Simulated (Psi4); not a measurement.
**Run report: AlF3, single-point calculation (part 1 of 3)**

The run: single-point calculation of AlF3, SMILES [F][Al]([F])[F]. Method and program: BCCD(T)/cc-pVDZ, RHF (Psi4 1.11).

The geometry comes from this level: GFN2-xTB.

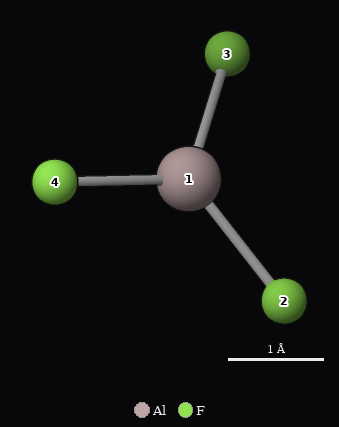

*The structure (ball-and-stick view, seen at a tilt; atoms are numbered from 1 in the order of the input). Sticks mark near contacts.*

The input (input.inp)
```
memory 1600 mb

molecule geom {
  0 1
  Al    -0.000200    -0.000290    -0.001260
  F      1.630840    -0.027090     0.013490
  F     -0.791540     1.425990    -0.016640
  F     -0.839100    -1.398610     0.004400
  no_reorient
  no_com
}

set {
  scf_type pk
  freeze_core true
  df_basis_mp2 def2-svp-ri
}

result, w = energy("bccd(t)/cc-pVDZ", return_wfn=True)
print_variables()
```

Launched with:
```bash
psi4 -n 1 input.inp input.out
```

Log
```
Psi4 1.11 release

   => Loading Basis Set <=

    Name: CC-PVDZ
    Role: ORBITAL
    Keyword: BASIS

         ---------------------------------------------------------
                                   SCF
                              RHF Reference
                        1 Threads,   1525 MiB Core
         ---------------------------------------------------------

  ==> Geometry <==

    Molecular point group: c1
    Full point group: C1

    Geometry (in Angstrom), charge = 0, multiplicity = 1:

       Center              X                  Y                   Z               Mass
    ------------   -----------------  -----------------  -----------------  -----------------
         AL          -0.000200000000    -0.000290000000    -0.001260000000    26.981538530000
         F            1.630840000000    -0.027090000000     0.013490000000    18.998403162730
         F           -0.791540000000     1.425990000000    -0.016640000000    18.998403162730
         F           -0.839100000000    -1.398610000000     0.004400000000    18.998403162730

  Running in c1 symmetry.

  Rotational constants: A =      0.22238  B =      0.22233  C =      0.11118 [cm^-1]
  Rotational constants: A =   6666.79706  B =   6665.36875  C =   3333.04373 [MHz]
  Nuclear repulsion =  159.395255335653587

  Charge       = 0
  Multiplicity = 1
  Electrons    = 40
  Nalpha       = 20
  Nbeta        = 20

  ==> Algorithm <==

  SCF Algorithm Type is PK.
  DIIS enabled.
  MOM disabled.
  Fractional occupation disabled.
  Guess Type is SAD.
  Energy threshold   = 1.00e-08
  Density threshold  = 1.00e-08
  Integral threshold = 1.00e-12

  ==> Primary Basis <==

  Basis Set: CC-PVDZ
    Blend: CC-PVDZ
    Number of shells: 26
    Number of basis functions: 60
    Number of Cartesian functions: 64
    Spherical Harmonics?: true
    Max angular momentum: 2

  ==> Integral Setup <==

  Using in-core PK algorithm.
   Calculation information:
      Number of atoms:                   4
      Number of AO shells:              26
      Number of primitives:            116
      Number of atomic orbitals:        64
      Number of basis functions:        60

      Integral cutoff                 1.00e-12
      Number of threads:                 1

  Performing in-core PK
  Using 3350730 doubles for integral storage.
  We computed 57462 shell quartets total.
  Whereas there are 61776 unique shell quartets.

  ==> DiskJK: Disk-Based J/K Matrices <==

    J tasked:                  Yes
    K tasked:                  Yes
    wK tasked:                  No
    Memory [MiB]:             1144
    Schwarz Cutoff:          1E-12

  Minimum eigenvalue in the overlap matrix is 3.0514942209E-02.
  Reciprocal condition number of the overlap matrix is 1.0880976074E-02.
    Using symmetric orthogonalization.

  ==> Pre-Iterations <==

  SCF Guess: Superposition of Atomic Densities via on-the-fly atomic UHF (no occupation information).

   -------------------------
    Irrep   Nso     Nmo
   -------------------------
     A         60      60
   -------------------------
    Total      60      60
   -------------------------

  ==> Iterations <==

                        Total Energy        Delta E     RMS |[F,P]|

   @RHF iter SAD:  -538.99540192272843   -5.38995e+02   0.00000e+00
   @RHF iter   1:  -540.33205971202779   -1.33666e+00   9.79307e-03 DIIS/ADIIS
   @RHF iter   2:  -540.40732557254159   -7.52659e-02   6.71676e-03 DIIS/ADIIS
   @RHF iter   3:  -540.45473124579712   -4.74057e-02   2.21934e-04 DIIS/ADIIS
   @RHF iter   4:  -540.45485145684245   -1.20211e-04   3.79630e-05 DIIS
   @RHF iter   5:  -540.45485602721578   -4.57037e-06   1.09445e-05 DIIS
   @RHF iter   6:  -540.45485658194968   -5.54734e-07   1.94081e-06 DIIS
   @RHF iter   7:  -540.45485659803614   -1.60865e-08   2.64070e-07 DIIS
   @RHF iter   8:  -540.45485659817859   -1.42450e-10   1.24953e-07 DIIS
   @RHF iter   9:  -540.45485659819997   -2.13731e-11   2.14577e-08 DIIS
   @RHF iter  10:  -540.45485659820156   -1.59162e-12   3.21982e-09 DIIS
  Energy and wave function converged.

  ==> Post-Iterations <==

    Orbital Energies [Eh]
    ---------------------

    Doubly Occupied:

       1A    -58.597785     2A    -26.296760     3A    -26.296628
       4A    -26.296602     5A     -5.008579     6A     -3.325128
       7A     -3.324834     8A     -3.324819     9A     -1.590657
      10A     -1.577295    11A     -1.577130    12A     -0.738528
      13A     -0.692735    14A     -0.692666    15A     -0.670827
      16A     -0.657505    17A     -0.657472    18A     -0.649814
      19A     -0.649671    20A     -0.633901

    Virtual:

      21A      0.057231    22A      0.085202    23A      0.181107
      24A      0.181160    25A      0.324245    26A      0.354417
      27A      0.472179    28A      0.472332    29A      0.474423
      30A      0.474571    31A      0.535928    32A      0.797404
      33A      0.797487    34A      1.494254    35A      1.584291
      36A      1.584384    37A      1.593120    38A      1.602122
      39A      1.611247    40A      1.611285    41A      1.733382
      42A      1.733478    43A      2.585708    44A      2.682152
      45A      2.682454    46A      3.936568    47A      3.959639
      48A      3.959680    49A      3.962704    50A      3.962821
      51A      3.969827    52A      3.988941    53A      3.991134
      54A      4.030563    55A      4.030579    56A      4.080756
      57A      4.082402    58A      4.082442    59A      4.111002
      60A      4.111170

    Final Occupation by Irrep:
              A
    DOCC [    20 ]
    NA   [    20 ]
    NB   [    20 ]

  @RHF Final Energy:  -540.45485659820156

   => Energetics <=

    Nuclear Repulsion Energy =            159.3952553356535873
    One-Electron Energy =               -1073.1815506490297594
    Two-Electron Energy =                 373.3314387151746701
    Total Energy =                       -540.4548565982015589

Computation Completed

Properties will be evaluated at   0.000000,   0.000000,   0.000000 [a0]

Properties computed using the SCF density matrix

 Multipole Moments:

 ------------------------------------------------------------------------------------
     Multipole            Electronic (a.u.)      Nuclear  (a.u.)        Total (a.u.)
 ------------------------------------------------------------------------------------

 L = 1.  Multiply by 2.5417464519 to convert [e a0] to [Debye]
 Dipole X            :          0.0004999           -0.0015118           -0.0010118
 Dipole Y            :          0.0007228           -0.0021921           -0.0014693
 Dipole Z            :          0.0036243           -0.0096943           -0.0060700
 Magnitude           :                                                    0.0063267

 ------------------------------------------------------------------------------------

	total time  =          2 seconds =       0.03 minutes
 MINTS: Wrapper to libmints.

   Calculation information:
      Number of threads:                 1
      Number of atoms:                   4
      Number of AO shells:              26
      Number of SO shells:              26
      Number of primitives:            116
      Number of atomic orbitals:        64
      Number of basis functions:        60

      Number of irreps:                  1
      Integral cutoff                 1.00e-12
      Number of functions per irrep: [  60 ]

 OEINTS: Overlap, kinetic, potential, dipole, and quadrupole integrals
         stored in file 35.

      Computing two-electron integrals...done
      Computed 1389803 non-zero two-electron integrals.
        Stored in file 33.

	Wfn Parameters:
	--------------------
	Wavefunction         = BCCD_T
	Number of irreps     = 1
	Number of MOs        = 60
	Number of active MOs = 52
	AO-Basis             = NONE
	Semicanonical        = false
	Reference            = RHF
	Print Level          = 1

	IRREP	# MOs	# FZDC	# DOCC	# SOCC	# VIRT	# FZVR
	-----	-----	------	------	------	------	------
	 A	   60	    8	    12	    0	    40	    0
	Transforming integrals...
	IWL integrals will be retained.
	(OO|OO)...
	Presorting SO-basis two-electron integrals.
	Sorting File: SO Ints (nn|nn) nbuckets = 1
	Constructing frozen core operators
	Starting first half-transformation.
	Sorting half-transformed integrals.
	First half integral transformation complete.
	Starting second half-transformation.
	Two-electron integral transformation complete.
	(OO|OV)...
	Starting second half-transformation.
	Two-electron integral transformation complete.
	(OO|VV)...
	Starting second half-transformation.
	Two-electron integral transformation complete.
	(OV|OO)...
	Starting first half-transformation.
	Sorting half-transformed integrals.
	First half integral transformation complete.
	Starting second half-transformation.
	Two-electron integral transformation complete.
	(OV|OV)...
	Starting second half-transformation.
	Two-electron integral transformation complete.
	(OV|VV)...
	Starting second half-transformation.
	Two-electron integral transformation complete.
	(VV|OO)...
	Starting first half-transformation.
	Sorting half-transformed integrals.
	First half integral transformation complete.
	Starting second half-transformation.
	Two-electron integral transformation complete.
	(VV|OV)...
	Starting second half-transformation.
	Two-electron integral transformation complete.
	(VV|VV)...
	Starting second half-transformation.
	Two-electron integral transformation complete.
	Frozen core energy     =   -577.85031993534449

	Size of irrep 0 of <ab|cd> integrals:      2.560 (MW) /     20.480 (MB)
	Total:                                     2.560 (MW) /     20.480 (MB)

	Size of irrep 0 of <ia|bc> integrals:      0.768 (MW) /      6.144 (MB)
	Total:                                     0.768 (MW) /      6.144 (MB)

	Size of irrep 0 of tijab amplitudes:       0.230 (MW) /      1.843 (MB)
	Total:                                     0.230 (MW) /      1.843 (MB)

	Nuclear Rep. energy          =    159.39525533565359
	SCF energy                   =   -540.45485659820156
	One-electron energy          =   -222.42318017554882
	Two-electron energy          =    100.42338817704038
	Reference energy             =   -540.45485659819929

	total time  =          1 seconds =       0.02 minutes
            **************************
            *                        *
            *        CCENERGY        *
            *                        *
            **************************

    Nuclear Rep. energy (wfn)     =  159.395255335653587
    SCF energy          (wfn)     = -540.454856598201559
    Reference energy    (file100) = -540.454856598199285

    Input parameters:
    -----------------
    Wave function   =     BCCD_T
    Reference wfn   =     RHF
    Brueckner       =     Yes
    Brueckner conv. =     5.0e-05
    Memory (Mbytes) =     1600.0
    Maxiter         =     50
    R_Convergence   =     1.0e-07
    E_Convergence   =     1.0e-06
    Restart         =     Yes
    DIIS            =     Yes
    AO Basis        =     NONE
    ABCD            =     NEW
    Cache Level     =     2
    Cache Type      =     LOW
    Print Level     =     1
    Num. of threads =     1
    # Amps to Print =     10
    Print MP2 Amps? =     No
    Analyze T2 Amps =     No
    Print Pair Ener =     No
    Local CC        =     No
    SCS-MP2         =     False
    SCSN-MP2        =     False
    SCS-CCSD        =     False

MP2 correlation energy -0.6219145136526328
                Solving CC Amplitude Equations
                ------------------------------
  Iter             Energy              RMS        T1Diag      D1Diag    New D1Diag    D2Diag
  ----     ---------------------    ---------   ----------  ----------  ----------   --------
     0        -0.621914513652633    0.000e+00    0.000000    0.000000    0.000000    0.105481
     1        -0.609867314822966    6.825e-02    0.011891    0.033995    0.033995    0.102063
     2        -0.621024332094727    2.396e-02    0.011288    0.032444    0.032444    0.108895
     3        -0.624789447208385    1.013e-02    0.013491    0.040067    0.040067    0.111898
     4        -0.624587968789941    1.900e-03    0.013824    0.041315    0.041315    0.112257
     5        -0.624472117981881    6.976e-04    0.013905    0.041844    0.041844    0.112266
     6        -0.624479855379668    2.122e-04    0.013941    0.042070    0.042070    0.112272
     7        -0.624478016064205    5.935e-05    0.013946    0.042119    0.042119    0.112266
     8        -0.624475674645952    1.686e-05    0.013946    0.042132    0.042132    0.112263
     9        -0.624475846116690    4.336e-06    0.013946    0.042134    0.042134    0.112263
    10        -0.624475753489098    1.676e-06    0.013946    0.042135    0.042135    0.112263
    11        -0.624475728621518    3.956e-07    0.013946    0.042135    0.042135    0.112263
    12        -0.624475726785997    1.066e-07    0.013946    0.042135    0.042135    0.112263
    13        -0.624475726813263    3.262e-08    0.013946    0.042135    0.042135    0.112263

    Iterations converged.

    Largest TIA Amplitudes:
              6   1         0.0393514808
              3   0         0.0242915197
              8   3        -0.0179977391
              7   2        -0.0179621506
              3   5        -0.0152557040
              6   4         0.0147838481
              5   8        -0.0145672823
              4   9         0.0145343604
             10   6        -0.0128114048
              9   7        -0.0128052529

    Largest TIjAb Amplitudes:
      9   9  15  15        -0.0190590735
     10  10  14  14        -0.0190518978
     11  11  13  13        -0.0152107722
      9   9   1   1        -0.0135009211
     10  10   1   1        -0.0134989119
      6   6   1   1        -0.0132623982
      5   5   8   8        -0.0132620613
      4   4   9   9        -0.0132403665
     10  10  16  16        -0.0128772705
      5   5  19  19        -0.0127219149

    SCF energy       (wfn)                    = -540.454856598201559
    Reference energy (file100)                = -540.454856598199285

    Opposite-spin MP2 correlation energy      =   -0.450285933763593
    Same-spin MP2 correlation energy          =   -0.171628579889040
    Singles MP2 correlation energy            =   -0.000000000000000
    MP2 correlation energy                    =   -0.621914513652633
      * MP2 total energy                      = -541.076771111851940

    Opposite-spin CCSD correlation energy     =   -0.474592378916682
    Same-spin CCSD correlation energy         =   -0.149883347896581
    Singles CCSD correlation energy           =    0.000000000000000
    CCSD correlation energy                   =   -0.624475726813263
      * CCSD total energy                     = -541.079332325012501

    Rotating orbitals.  Maximum T1 =  0.039351480844
Brueckner convergence check: False

	Wfn Parameters:
	--------------------
	Wavefunction         = BCCD_T
	Number of irreps     = 1
	Number of MOs        = 60
	Number of active MOs = 52
	AO-Basis             = NONE
	Semicanonical        = false
	Reference            = RHF
	Print Level          = 1
```

Cost: the Psi4 run behind this (4 atoms in its input) took 30 s (wall time) on one thread of AMD EPYC 7B13 (Zen 3). The host was shared with other jobs, which can slow a run.
